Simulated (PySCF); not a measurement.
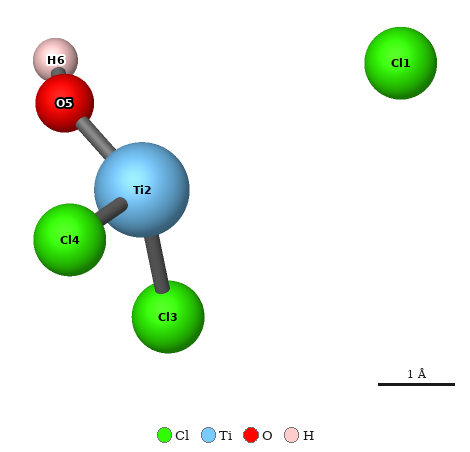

Fig. 1: The structure (ball-and-stick view, seen at a tilt; atoms are numbered from 1 in the order of the input). Sticks mark near contacts. Bond lengths as drawn: Cl–Ti 2.18 Å, H–O 0.96 Å and O–Ti 1.74 Å.

TiHCl$_{3}$O: single-point calculation

The run: single-point calculation of TiHCl$_{3}$O. Method and program: PBE/def2-SVP, RKS (PySCF 2.14.0).

A bond length was changed on purpose from its optimised value. The run did not end well.

Input (calc.py)
```python
from pyscf import gto, dft

mol = gto.Mole()
mol.atom = 'geometry.xyz'
mol.charge = 0
mol.basis = 'def2-svp'
mol.max_memory = 1860
mol.verbose = 3
mol.spin = 0
mol.build()

mf = dft.RKS(mol)
mf.xc = 'pbe'
mf.conv_tol = 1e-10
mf.grids.level = 5
mf.kernel()
if not mf.converged:
    mf = mf.newton().run(mf.mo_coeff, mf.mo_occ)

energy = mf.e_tot
print('E = %.10f Eh' % energy)
```

File geometry.xyz
```
6
Cl3HOTi
Cl    -2.868195    -1.218421     2.524392
Ti    -0.080580    -0.347470    -0.093680
Cl     1.757320    -1.362960     0.488070
Cl    -0.693400    -0.978720    -2.087950
O      0.191890     1.375840    -0.087440
H      0.454040     2.144630     0.420190
```

Hardware: 1 thread of Intel Xeon @ 2.50GHz (Skylake/Cascade Lake), 189 GiB of memory available, shared host.

Run as:
```bash
OMP_NUM_THREADS=1 python calc.py
```

Log
```
SCF not converged.
SCF energy = -2293.64040821729
```

What the run reported

| quantity | value |
| --- | --- |
| outcome | stopped at the time limit |
| basis functions | 104 |
| wall time | 6.7 min |
| peak memory | 0.66 GiB |

Diagnosis

The run was cut off by its time limit, so the output is incomplete.
